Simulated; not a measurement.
System: the neutral curium atom, configuration [Rn] 5f7 6d1 7s2 (high spin). It sits in a hard spherical wall of radius 10 bohr. Theory: scalar-relativistic Kohn-Sham, LDA (Slater exchange, Perdew-Wang correlation), spin-polarised, spherical densities, point nucleus (computed with the in-house radial solver).

```
Z 96
configuration [Rn] 5f7 6d1 7s2 7p0 6f0 7d0
relativity scalar-relativistic
functional lda,pw
spin polarised
nucleus point
wall 10 bohr
c 137.035999084
```

Wanted: the number of electrons inside radius r (solid) and the radial density 4πr²ρ (dashed).

The count levels off at 96 electrons. Half of them lie within 0.336 bohr, 90 % within 1.45 bohr and 99 % within 4.05 bohr. The radial density has minima at 0.0161, 0.0701 and 0.195 bohr, where the count stands at 1.8, 10.8 and 30.1; these part the shells that the density resolves.

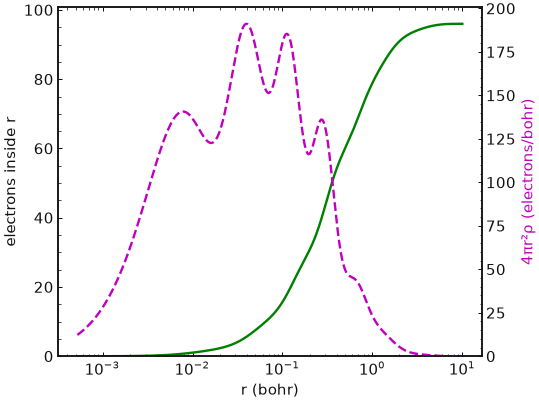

Timing: the run behind this took 0.47 s of wall time on one thread (processor not recorded).
